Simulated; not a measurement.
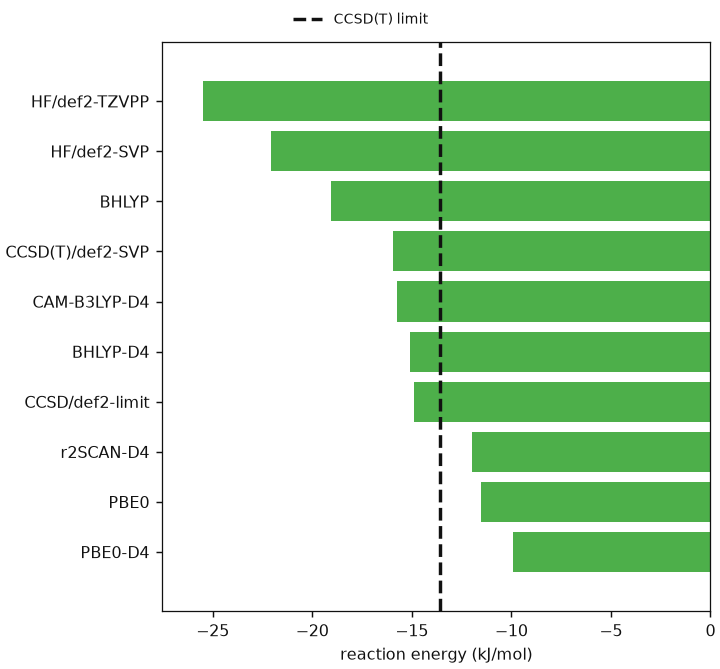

Electronic reaction energy of CH₇FSiSn (F[CH]([SiH3])[SnH3]) + CH₅N (CN) → CH₇NSn (C[NH][SnH3]) + CH₅FSi (FC[SiH3]) (SMILES in brackets) at several levels (functionals in def2-TZVPP unless a basis is named), isolated molecules at PBE0-D4 triple-zeta geometries, minima by their frequencies, no zero-point or thermal terms. The line is frozen-core CCSD(T) at the basis limit (MP2 extrapolated from triple and quadruple zeta, plus CCSD(T) less MP2 in a smaller set). No dispersion term is added to BHLYP and PBE0. The distance of HF/def2-SVP and CCSD(T)/def2-SVP to the limit includes basis error. Core potentials past Kr.

### What range do the values span, the line included?

From −25.5 kJ/mol (HF/def2-TZVPP) to −9.9 kJ/mol (PBE0-D4).

### Give the values.

```
           level  kJ/mol  less CCSD(T) limit
   HF/def2-TZVPP   −25.5               −11.9
     HF/def2-SVP   −22.1                −8.5
           BHLYP   −19.1                −5.5
CCSD(T)/def2-SVP   −15.9                −2.3
    CAM-B3LYP-D4   −15.7                −2.1
        BHLYP-D4   −15.1                −1.5
 CCSD/def2-limit   −14.9                −1.3
       r2SCAN-D4   −12.0                 1.6
            PBE0   −11.5                 2.1
         PBE0-D4    −9.9                 3.7
   CCSD(T) limit   −13.6                 0.0
```

Note: outer-core shells are correlated without core-valence functions, which makes the correlated values less sure; spin-orbit coupling is left out, and with Sn it can shift these values.
